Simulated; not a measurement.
**Y2CF2 MXene bilayer (AB) in a perpendicular field**

Aim: how the Y2CF2 MXene bilayer (AB) screens a field along its normal, and what the field does to its bands. A positive field points along +c.

Calculated with an electronic-structure code; plane-wave DFT, PBE-D3(BJ), built-in PAW, in the first sound run; inputs show where later runs differ.

### Step 1. The structure

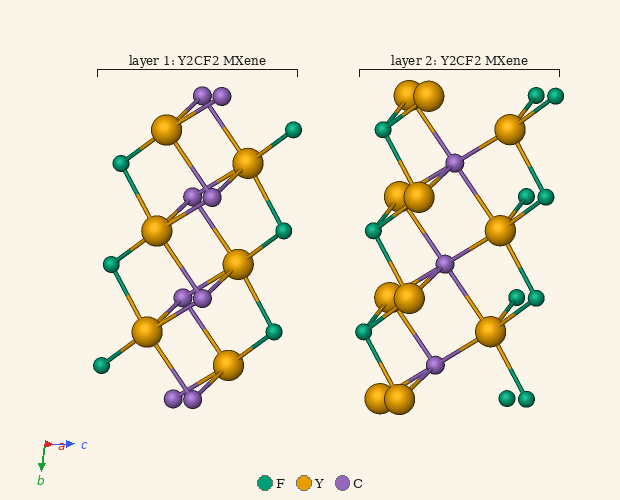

The starting structure, seen from the side, with the c axis across the page (fluorine teal, yttrium orange, carbon purple). 1×3×1 cells are drawn. Bonds to atoms that aren't drawn are left out. Some periodic images of atoms are drawn too.

The cell holds 10 atoms: 4 F, 4 Y and 2 C. Cell: a = 3.478 Å, b = 3.478 Å, c = 56.010 Å, α = 90.0°, β = 90.0°, γ = 120.0°. Regions: layer 1: Y2CF2 MXene, 5 atoms (2 F, 2 Y and 1 C); layer 2: Y2CF2 MXene, 5 atoms (2 F, 2 Y and 1 C). Vacuum lies along c.

As a file:

```xyz
10
Lattice="3.4778 0.0000 0.0000 -1.7389 3.0118 0.0000 0.0000 0.0000 56.0097" Properties=species:S:1:pos:R:3
F     0.0000    2.0079   21.7500
Y     1.7389    1.0039   22.8302
C     0.0000    0.0000   24.2024
Y     0.0000    2.0079   25.5746
F     1.7389    1.0039   26.6548
F     1.7389    1.0039   29.3548
Y     0.0000    0.0000   30.4350
C     0.0000    2.0079   31.8072
Y     1.7389    1.0039   33.1795
F     0.0000    0.0000   34.2597
```

### Step 2. Relaxing the slab

The starting cell is a guess, so the in-plane lattice and the atoms are relaxed first, with the slab cut off from its images along the normal.

The input, input.yaml:

```yaml
crystal:
  lattice:
    - [3.47776, 0.0, 0.0]
    - [-1.73888, 3.0118285083, 0.0]
    - [0.0, 0.0, 56.0096574198]
  atoms:
    - { symbol: F, position: [0.3333333333, 0.6666666667, 0.3883258888] }
    - { symbol: "Y", position: [0.6666666667, 0.3333333333, 0.4076115435] }
    - { symbol: C, position: [0.0, 0.0, 0.4321114513] }
    - { symbol: "Y", position: [0.3333333333, 0.6666666667, 0.4566113591] }
    - { symbol: F, position: [0.6666666667, 0.3333333333, 0.4758970138] }
    - { symbol: F, position: [0.6666666667, 0.3333333333, 0.5241029862] }
    - { symbol: "Y", position: [0.0, 0.0, 0.5433886409] }
    - { symbol: C, position: [0.3333333333, 0.6666666667, 0.5678885487] }
    - { symbol: "Y", position: [0.6666666667, 0.3333333333, 0.5923884565] }
    - { symbol: F, position: [0.0, 0.0, 0.6116741112] }
  periodic: [true, true, false]
kpoints:
  mp_grid: { grid: [12, 12, 1] }
hamiltonian:
  xc: pbe
  dispersion: d3bj
scf:
  occupations: { method: fermi_dirac, width: 0.05 }
  convergence: { dr2_threshold: 1.0e-09 }
relax:
  f_tol: 0.004
  max_steps: 90
  cell: {}
output:
  write_potential: true
  write_density: true
  volumetric_format: npy
```

Started as:

```
> dft run input.yaml --threads 4 --pin off --max-ram 6144MiB --backend cpu --events-out ev --progress --plain --runs-dir out
```

Numbers of over 12 decimals in the logs are rounded to 6 here.

What it wrote:

```text
Warning: relax.cell: scf.convergence.dr2_threshold = 1e-9 eV is looser than the 1.97361405407e-10 eV advised for a relaxation that steers and ends on the stress (1e-10 eV for each atom of the cell: 10, times the square of relax.cell.stress_2d_tol = 0.05 N/m over 22.5 Å (the atoms' height at the walk's start and 5 Å past either face), 2.221e-2 GPa, over a crystal's default 0.05). What an SCF threshold leaves in a stress goes as its square root, and in the free energy as the threshold itself, and one threshold admits the most on a small cell: [figures from the program's tests cut] Set scf.convergence.dr2_threshold to 1.97361405407e-10 eV or tighter. [rest of the remark cut]
Engine: dft, x86_64-unknown-linux-gnu
Pseudopotentials: kind: paw
Pseudopotential: F, paw, valence charge 7, recommended cutoff 420 eV (normal), F.paw
Pseudopotential: Y, paw, valence charge 11, recommended cutoff 420 eV (normal), Y.paw
Pseudopotential: C, paw, valence charge 4, recommended cutoff 420 eV (normal), C.paw
Functional definition: PBE
  parameter kappa = 0.804
  parameter beta = 0.066725
  exchange = pbe_x(kappa = kappa, mu = beta*pi^2/3)
  correlation = pbe_c(beta = beta)
Crystal: 10 atoms, lattice volume = 586.668 Å³
Basis set: ecut = 420 eV, 11401 PW (Γ), exchange–correlation on 48×48×750 points (8 copies of the dense FFT grid, shifted against one another)
Bands: 50, of which v1, the nominal top of the filled ones, is band 40 counted from 1 (39 counted from 0)
Symmetry: 12 space group operations
Space group: P-3m1 (ITA 164), of the structure as read, at distance tolerance 8.4e-5 Å
k-points: 19 of 144
Non-local potential: F, projectors of the file, l = 0: 2, l = 1: 2, l = 2: 1
Non-local potential: Y, projectors of the file, l = 0: 3, l = 1: 2, l = 2: 2, l = 3: 1
Non-local potential: C, projectors of the file, l = 0: 2, l = 1: 2, l = 2: 1
PAW form: soft (Blöchl's): semilocal exchange-correlation on the pseudo side does not see the compensation charge
PAW one-centre angular grid: F, 110 points (default); XC on 64 Gauss nodes
PAW one-centre angular grid: Y, 590 points (default); XC on 64 Gauss nodes
PAW one-centre angular grid: C, 110 points (default); XC on 64 Gauss nodes
Initial density: superposition of atomic densities (neutral atoms: chi_scale 0, normalization atom), corrected by the library's trained network
Initial wavefunctions: pseudopotential atomic-orbital guess
Functional: x = pbe(κ = 0.804, μ = 0.219515), c = pbe(β = 0.066725)
SCF iter   1: F=—  HF=-19144.167568 eV  |F-HF|=—  |Δ(HF+E_count)|=         —  Δρ=2.64e-3  dr2=5.24e-2  ethr=1.77e-3  ⟨swp⟩=19.8  Hψ=6804  notcnv=0  defer=11
preconditioner: auto → Resta (q_TF=auto, 1.957 Å⁻¹)  ε∞=1.7  [insulator: Δε(μ)=0.960 eV  Ē_g=14.818 eV  σ=0.050 eV  W_gap=1.00  n_scr=34 (ndim 8)  ℏωp=12.3 eV  f_vac=0.733  D(μ)=0.00/eV (n_scr^D=0)  ε∞_Penn≈1.7  vacuum switching on, ρ_ref=1.6e-2 e/Å³]
SCF iter   2: F=—  HF=-19144.162821 eV  |F-HF|=—  |Δ(HF+E_count)|=   4.75e-3  Δρ=1.56e-3  dr2=4.93e-2  ethr=6.54e-5  ⟨swp⟩=4.7  Hψ=2364  notcnv=0  defer=53
SCF iter   3: F=—  HF=-19144.159204 eV  |F-HF|=—  |Δ(HF+E_count)|=   3.62e-3  Δρ=9.02e-4  dr2=2.22e-2  ethr=6.16e-5  ⟨swp⟩=3.1  Hψ=1248  notcnv=0  defer=53
SCF iter   4: F=—  HF=-19144.157250 eV  |F-HF|=—  |Δ(HF+E_count)|=   1.95e-3  Δρ=5.79e-4  dr2=2.98e-3  ethr=2.77e-5  ⟨swp⟩=2.3  Hψ=1257  notcnv=0  defer=54
SCF iter   5: F=—  HF=-19144.156916 eV  |F-HF|=—  |Δ(HF+E_count)|=   3.35e-4  Δρ=2.54e-4  dr2=3.41e-4  ethr=3.73e-6  ⟨swp⟩=3.1  Hψ=1497  notcnv=0  defer=54
SCF iter   6: F=—  HF=-19144.156911 eV  |F-HF|=—  |Δ(HF+E_count)|=   4.43e-6  Δρ=7.85e-5  dr2=2.78e-5  ethr=4.26e-7  ⟨swp⟩=3.3  Hψ=1789  notcnv=0  defer=54
SCF iter   7: F=—  HF=-19144.156824 eV  |F-HF|=—  |Δ(HF+E_count)|=   8.74e-5  Δρ=3.78e-5  dr2=5.85e-6  ethr=3.48e-8  ⟨swp⟩=3.1  Hψ=1989  notcnv=0  defer=54
SCF iter   8: F=—  HF=-19144.156769 eV  |F-HF|=—  |Δ(HF+E_count)|=   5.44e-5  Δρ=9.93e-6  dr2=3.97e-7  ethr=7.31e-9  ⟨swp⟩=2.7  Hψ=1732  notcnv=0  defer=54
SCF iter   9: F=—  HF=-19144.156769 eV  |F-HF|=—  |Δ(HF+E_count)|=   1.40e-7  Δρ=4.71e-6  dr2=8.95e-8  ethr=4.96e-10  ⟨swp⟩=3.0  Hψ=1928  notcnv=0  defer=54
SCF iter  10: F=—  HF=-19144.156769 eV  |F-HF|=—  |Δ(HF+E_count)|=   2.69e-8  Δρ=7.62e-7  dr2=3.66e-9  ethr=1.12e-10  ⟨swp⟩=2.8  Hψ=1704  notcnv=0  defer=54
SCF iter  11: F=-19144.156769 eV  HF=-19144.156769 eV  |F-HF|=8.84e-10  |Δ(HF+E_count)|=   1.15e-8  Δρ=3.08e-7  dr2=3.29e-10  ethr=1.25e-12  ⟨swp⟩=11.8  Hψ=7265  notcnv=0
SCF 1 converged in 11 iterations: F = -19144.156769 eV  dr2 = 3.29e-10
  greatest PAW one-centre occupation: 0.993 electrons in one spin orbital (limit 2), on the Y atom at site 8 (counted from 0), in its partial waves of l = 0
relax step   1: F+E_penalty+E_count = -19144.15676949 eV  Δ(F+E_penalty+E_count) = +0.000e0 eV  max|allowed force component| = 9.681e-1 eV/Å  Δτ_max = 0.0000 Å  P = +13.882 N/m  Ω = 586.668 Å³  fix = [c, alpha, beta]  reactions: c +0.000 N/m  (11 SCF iters, accepted)
Crystal: 10 atoms, lattice volume = 618.876 Å³
Basis set: ecut = 420 eV, 11941 PW (Γ), exchange–correlation on 48×48×750 points (8 copies of the dense FFT grid, shifted against one another)
Initial density: handed on by an earlier stage of this run
Initial wavefunctions: those handed on with the density
iter 1 solved again at ethr=1.38e-3 eV; its pass at ethr=3.10e-3 eV (dr2=1.10e0 eV) is discarded
SCF iter   1: F=—  HF=-19144.713012 eV  |F-HF|=—  |Δ(HF+E_count)|=         —  Δρ=7.84e-3  dr2=1.12e0  ethr=1.38e-3  ⟨swp⟩=2.3  Hψ=5551  notcnv=0  defer=1
preconditioner: auto → Resta (q_TF=auto, 1.940 Å⁻¹)  ε∞=1.7  [insulator: Δε(μ)=0.990 eV  Ē_g=14.567 eV  σ=0.050 eV  W_gap=1.00  n_scr=34 (ndim 8)  ℏωp=11.9 eV  f_vac=0.737  D(μ)=0.00/eV (n_scr^D=0)  ε∞_Penn≈1.7  vacuum switching on, ρ_ref=1.5e-2 e/Å³]
SCF iter   2: F=—  HF=-19144.662782 eV  |F-HF|=—  |Δ(HF+E_count)|=   5.02e-2  Δρ=5.26e-3  dr2=1.26e0  ethr=1.38e-3  ⟨swp⟩=5.9  Hψ=3104  notcnv=0  defer=59
SCF iter   3: F=—  HF=-19144.497251 eV  |F-HF|=—  |Δ(HF+E_count)|=   1.66e-1  Δρ=2.92e-3  dr2=1.18e-1  ethr=1.38e-3  ⟨swp⟩=4.3  Hψ=1725  notcnv=0  defer=57
SCF iter   4: F=—  HF=-19144.483102 eV  |F-HF|=—  |Δ(HF+E_count)|=   1.41e-2  Δρ=1.60e-3  dr2=1.99e-2  ethr=1.48e-4  ⟨swp⟩=4.3  Hψ=1968  notcnv=0  defer=48
SCF iter   5: F=—  HF=-19144.481049 eV  |F-HF|=—  |Δ(HF+E_count)|=   2.05e-3  Δρ=6.77e-4  dr2=2.12e-3  ethr=2.49e-5  ⟨swp⟩=2.8  Hψ=1702  notcnv=0  defer=48
SCF iter   6: F=—  HF=-19144.481354 eV  |F-HF|=—  |Δ(HF+E_count)|=   3.05e-4  Δρ=1.88e-4  dr2=3.72e-4  ethr=2.65e-6  ⟨swp⟩=2.8  Hψ=1637  notcnv=0  defer=48
[...]
relax step   8: F+E_penalty+E_count = -19144.52906459 eV  Δ(F+E_penalty+E_count) = -1.900e-2 eV  max|allowed force component| = 5.939e-4 eV/Å  Δτ_max = 0.0000 Å  P = +0.413 N/m  Ω = 610.720 Å³  fix = [c, alpha, beta]  reactions: c +0.000 N/m  stress off target by 4.13e-1 N/m on what of the cell is left free  SCF on the basis re-selected at this cell (its energy is not comparable with the rows above)  (7 SCF iters)
relax step   9: F+E_penalty+E_count = -19144.52860495 eV  Δ(F+E_penalty+E_count) = +4.596e-4 eV  max|allowed force component| = 6.105e-3 eV/Å  Δτ_max = 0.0028 Å  P = +0.002 N/m  Ω = 612.049 Å³  energy of the carried Pulay correction = -7.628e-4 eV  fix = [c, alpha, beta]  reactions: c +0.000 N/m  (8 SCF iters, accepted)
relax step  10: F+E_penalty+E_count = -19144.52860621 eV  Δ(F+E_penalty+E_count) = -1.257e-6 eV  max|allowed force component| = 2.821e-3 eV/Å  Δτ_max = 0.0003 Å  P = +0.002 N/m  Ω = 612.050 Å³  energy of the carried Pulay correction = -7.637e-4 eV  fix = [c, alpha, beta]  reactions: c +0.000 N/m  (6 SCF iters, accepted)
iter 1 solved again at ethr=1.11e-7 eV; its pass at ethr=3.10e-3 eV (dr2=8.92e-5 eV) is discarded
SCF iter   1: F=—  HF=-19144.529781 eV  |F-HF|=—  |Δ(HF+E_count)|=         —  Δρ=1.20e-5  dr2=1.33e-7  ethr=1.11e-7  ⟨swp⟩=7.3  Hψ=10469  notcnv=0
preconditioner: auto → Resta (q_TF=auto, 1.944 Å⁻¹)  ε∞=1.7  [insulator: Δε(μ)=1.105 eV  Ē_g=14.707 eV  σ=0.050 eV  W_gap=1.00  n_scr=34 (ndim 8)  ℏωp=12.0 eV  f_vac=0.729  D(μ)=0.00/eV (n_scr^D=0)  ε∞_Penn≈1.7  vacuum switching on, ρ_ref=1.6e-2 e/Å³]
SCF iter   2: F=—  HF=-19144.529492 eV  |F-HF|=—  |Δ(HF+E_count)|=   2.88e-4  Δρ=5.39e-6  dr2=6.22e-8  ethr=1.66e-10  ⟨swp⟩=4.6  Hψ=2896  notcnv=0
SCF iter   3: F=—  HF=-19144.529507 eV  |F-HF|=—  |Δ(HF+E_count)|=   1.46e-5  Δρ=2.92e-6  dr2=7.75e-9  ethr=7.78e-11  ⟨swp⟩=2.5  Hψ=1464  notcnv=0
SCF iter   4: F=—  HF=-19144.529515 eV  |F-HF|=—  |Δ(HF+E_count)|=   8.42e-6  Δρ=1.29e-6  dr2=9.13e-9  ethr=9.69e-12  ⟨swp⟩=3.1  Hψ=1797  notcnv=0
iter 5 met the thresholds in force, and the SCF goes on: an eigenvalue changes by 1.93 meV, over its tolerance of 1.08 meV (output.eigenvalues, Limitations)
SCF iter   5: F=-19144.529519 eV  HF=-19144.529518 eV  |F-HF|=6.32e-7  |Δ(HF+E_count)|=   2.59e-6  Δρ=3.91e-7  dr2=2.69e-10  ethr=1.25e-12  ⟨swp⟩=20.5  Hψ=8467  notcnv=0
iter 6 met the thresholds in force, and the SCF goes on: an eigenvalue changes by 7.35 meV, over its tolerance of 1.01 meV (output.eigenvalues, Limitations)
SCF iter   6: F=-19144.529519 eV  HF=-19144.529519 eV  |F-HF|=1.13e-7  |Δ(HF+E_count)|=   5.19e-7  Δρ=1.19e-7  dr2=3.56e-11  ethr=1.00e-12  ⟨swp⟩=13.0  Hψ=6300  notcnv=0
Mixer restart at iter 6: flushing history
SCF iter   7: F=-19144.529519 eV  HF=-19144.529519 eV  |F-HF|=8.95e-10  |Δ(HF+E_count)|=   1.13e-7  Δρ=1.39e-7  dr2=1.95e-10  ethr=1.00e-12  ⟨swp⟩=10.3  Hψ=6109  notcnv=0
SCF 11 converged in 7 iterations: F = -19144.529519 eV  dr2 = 1.95e-10
relax step  11: F+E_penalty+E_count = -19144.52951862 eV  Δ(F+E_penalty+E_count) = -9.124e-4 eV  max|allowed force component| = 2.817e-3 eV/Å  Δτ_max = 0.0000 Å  P = +0.009 N/m  Ω = 612.050 Å³  fix = [c, alpha, beta]  reactions: c +0.000 N/m  stress off target by 9.28e-3 N/m on what of the cell is left free  SCF on the basis re-selected at this cell (its energy is not comparable with the rows above)  (7 SCF iters)
basis re-selected at this cell: Δ(F+E_penalty+E_count) = -9.124e-4 eV, ΔP = +0.007 N/m vs the last step (what re-selecting the basis moved, of the pressure what is left beyond the Pulay correction that the steps carried, after the strain that the cell walked since its last selection, with what the two solves' SCF thresholds leave and, on support functions, any second-order correction that the steps lacked; it is no m [...]
WARN: The output density's exchange-correlation potential varies sharply where the density is thin. Do not read a vacuum level from v_tot or v_xc, or from such a field of the output density. On a cell that repeats whose density bears no net charge and no dipole along the vacuum's axis use v_es (v_loc + v_h of the components); under efield.dipole_correction with no amplitude use v_es + v_field, which holds any externa [...]
SCF converged after 7 iterations
an eigenvalue changed by more than its tolerance at an iteration that met the thresholds in force, so the SCF went on 2 times, its first undamped step at iteration 6: the last check found none over its tolerance
Free energy (F): -19144.529519 eV
Harris-Foulkes:  -19144.529519 eV  (|F-HF|=8.95e-10)
Internal energy: -19144.529516 eV  (E = F + TS)
E sigma→0 (E₀):  -19144.529517 eV
Entropy (-TS):   -0.000003 eV (-0.000 meV/atom)
Fermi energy:    -3.718515 eV
--- Per-component energies (eV) ---
  E_band       = -1564.215238
  E_kinetic    = 2229.359670
  E_local      = -475439.043313  (includes V_loc(G=0)·N_el)
  E_nonlocal   = 544.878055
  E_hartree    = 236461.372276
  E_xc         = -1115.672980
  E_vxc        = -1333.641663  (∫ρ·V_xc dr)
  E_paw        = -12300.426485  (= ΣΔE_a)
  E_vpaw       = -488.521767  (= ΣTr[D̂ρ^β])
  E_aug_tail   = 0.008284  (compensation charges beyond the density's cutoff)
  E_ewald      = 230476.673837
  E_disp       = -1.678860  (pairwise vdW)
  E_smearing   = -0.000003  (= −TS)
  E_closure    = 0.000000  (closes the sum)
  Σ components = -19144.529519   (vs F -19144.529519, Δ=0.00e0)
--- Forces (eV/Å), atoms counted from 1 ---
  atom   1  F      0.00000000     0.00000000    -0.00006474
  atom   2  Y      0.00000000     0.00000000     0.00130584
  atom   3  C     -0.00000000    -0.00000000    -0.00281712
  atom   4  Y     -0.00000000    -0.00000000     0.00162684
  atom   5  F      0.00000000    -0.00000000    -0.00001811
  atom   6  F     -0.00000000     0.00000000     0.00001811
  atom   7  Y     -0.00000000     0.00000000    -0.00162684
  atom   8  C     -0.00000000     0.00000000     0.00281712
  atom   9  Y      0.00000000    -0.00000000    -0.00130584
  atom  10  F      0.00000000    -0.00000000     0.00006474
  max |Σ_I F_I| component: 3.69e-18 eV/Å
--- 2D stress c σ (N/m, compression-positive) ---
        0.009277       0.000000       0.000000
        0.000000       0.009277      -0.000000
        0.000000      -0.000000       0.000000
  P = ½ c Tr σ = 0.0093 N/m
--- Band table (eV; the first three rows and the last of 19) ---
  k-point 0: bands = [... 36 lower, -4.2960, -4.2960, -4.2933, -4.2933, -1.7276, -1.3683, -1.3384, -1.1178, ... 6 higher]
  k-point 1: bands = [... 36 lower, -4.5210, -4.5029, -4.3223, -4.3197, -1.6583, -1.4326, -1.3952, -1.1954, ... 6 higher]
  k-point 2: bands = [... 36 lower, -4.9750, -4.9458, -4.3792, -4.3772, -1.9328, -1.8901, -1.3623, -1.0638, ... 6 higher]
  k-point 18: bands = [... 36 lower, -5.5324, -5.5296, -4.9195, -4.9195, -1.2907, -1.2907, -0.3158, -0.3158, ... 6 higher]
  the weakly bound empty levels are not read free of the cell's end (no_gap_told)
--- Relaxed structure (9 steps of the walk, 8 accepted, 2 SCFs on fresh bases) ---
  F+E_penalty+E_count = -19144.52951862 eV   max|allowed force component| = 2.817e-3 eV/Å   (the final SCF, on the basis selected at the relaxed cell)
  cell:  # Å, volume = 612.0504 Å³
    - [3.552195, 0, 0]
    - [-1.776098, 3.076291, 0]
    - [0, 0, 56.0096574198]
  atoms:
    - { symbol: F, position: [0.333333, 0.666667, 0.382398] }
    - { symbol: Y, position: [0.666667, 0.333333, 0.403406] }
    - { symbol: C, position: [4.465399414389839e-18, 8.190650142718147e-18, 0.427881] }
    - { symbol: Y, position: [0.333333, 0.666667, 0.452348] }
    - { symbol: F, position: [0.666667, 0.333333, 0.473212] }
    - { symbol: F, position: [0.666667, 0.333333, 0.526788] }
    - { symbol: Y, position: [7.388305332871351e-18, 1.4036461979681196e-17, 0.547652] }
    - { symbol: C, position: [0.333333, 0.666667, 0.572119] }
    - { symbol: Y, position: [0.666667, 0.333333, 0.596594] }
    - { symbol: F, position: [7.961132562038313e-18, 1.518211643801516e-17, 0.617602] }
```

The job ended after 2 min (4 threads of Intel Xeon Platinum 8375C at 2.90GHz (Ice Lake), shared host; peak memory 1.4 GiB; 7.8 min of CPU time).

The steps of the relaxation:

```csv
step,energy less that of the first step (eV),largest force component (eV/Å),volume (Å³)
1,0.0000,0.9681,586.67
2,-0.3245,0.1125,618.88
3,-0.3260,0.3884,606.12
4,-0.3510,0.0963,611.21
5,-0.3530,0.0214,610.87
6,-0.3533,0.0018,610.72
7,-0.3533,0.0006,610.72
8*,-0.3723,0.0006,610.72
9,-0.3718,0.0061,612.05
10,-0.3718,0.0028,612.05
11*,-0.3727,0.0028,612.05
```

Relaxation steps marked * repeat the geometry before them on a plane-wave basis chosen anew for their cell, so energy and pressure can jump there. Relaxation step 3 was tried and not accepted.

The run keeps the 12 symmetry operations that it works with, so distortions that break them were not tested.

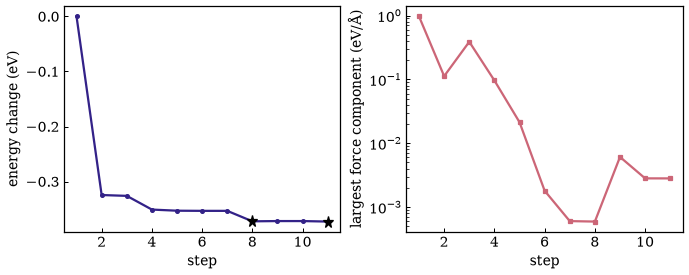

Energy and largest force along the relaxation. Stars mark steps on a basis chosen anew.

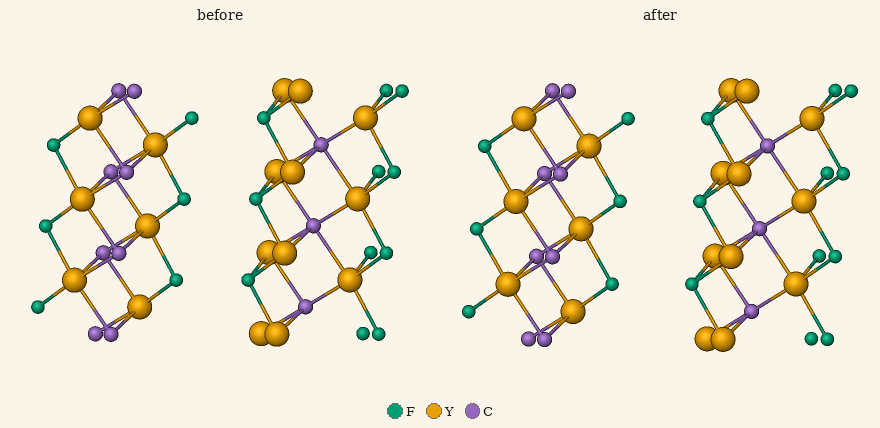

The structure before and after the relaxation, drawn at the same scale. Bonds to atoms that aren't drawn are left out.

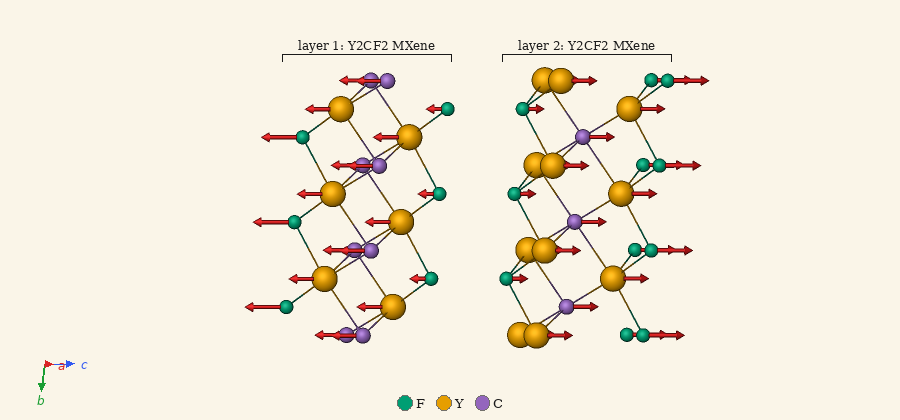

Displacements in the relaxation, exaggerated, measured against the changing cell; the longest in the cell stands for 0.33 Å. Bonds to atoms that aren't drawn are left out. 1×3×1 cells are drawn. Some periodic images of atoms are drawn too.

```csv
cell as run,before,after,change
a (Å),3.478,3.552,+2.1 %
b (Å),3.478,3.552,+2.1 %
```

The atoms that moved most (Å, along periodic axes as changes of fractional coordinates times the final cell, across vacuum about the mean position):

```csv
atom,dx,dy,dz,length
F1,0.000,0.000,-0.332,0.332
F10,0.000,0.000,0.332,0.332
Y7,0.000,0.000,0.239,0.239
Y4,0.000,0.000,-0.239,0.239
C3,0.000,0.000,-0.237,0.237
C8,0.000,0.000,0.237,0.237
Y9,0.000,0.000,0.236,0.236
Y2,0.000,0.000,-0.236,0.236
```

Final coordinates:

```cif
data_structure
_symmetry_space_group_name_H-M 'P 1'
_symmetry_Int_Tables_number 1
_cell_length_a 3.5522
_cell_length_b 3.5522
_cell_length_c 56.0097
_cell_angle_alpha 90.000
_cell_angle_beta 90.000
_cell_angle_gamma 120.000
_cell_volume 612.05
loop_
_atom_site_label
_atom_site_type_symbol
_atom_site_fract_x
_atom_site_fract_y
_atom_site_fract_z
_atom_site_occupancy
F1 F 0.33333 0.66667 0.38240 1
Y2 Y 0.66667 0.33333 0.40341 1
C3 C 0.00000 0.00000 0.42788 1
Y4 Y 0.33333 0.66667 0.45235 1
F5 F 0.66667 0.33333 0.47321 1
F6 F 0.66667 0.33333 0.52679 1
Y7 Y 0.00000 0.00000 0.54765 1
C8 C 0.33333 0.66667 0.57212 1
Y9 Y 0.66667 0.33333 0.59659 1
F10 F 0.00000 0.00000 0.61760 1
```

The lattice constant a goes from 3.478 to 3.552 Å.

[end of part 1 of 4]

[Logs are printed without paths, hosts, clocks, repeated set-up lines and the standing remarks that a program may print on its own settings, such as how far it seeks lower states.]

[Hosts, paths, dates, database ids (printed as entryN), source tags and the programs' standing remarks are cut or masked in the printed files.]

[Maps of the electrostatic potential energy from the program leave out the sawtooth potential of an applied field or a dipole correction, so their vacuum need not be flat; planar profiles and work functions include it.]
